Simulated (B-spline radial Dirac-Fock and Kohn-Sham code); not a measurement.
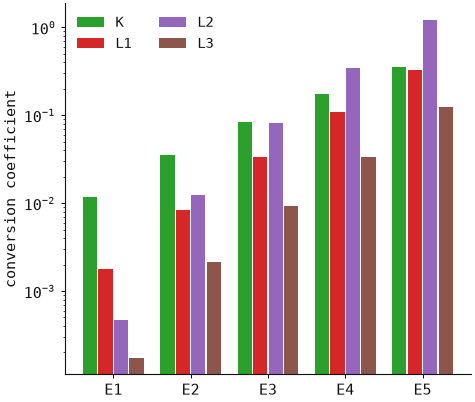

Internal conversion coefficients by shell for electric multipoles at a transition energy of 574 keV (K and L shells). Species: lawrencium (Z = 103). Computed with a B-spline radial code: a Dirac–Hartree–Slater potential of the neutral atom, no hole, surface-current nucleus.

Q: How does the sum of the shells shown change with multipole order?

A: From 0.0142 for E1 to 2.00 for E5.
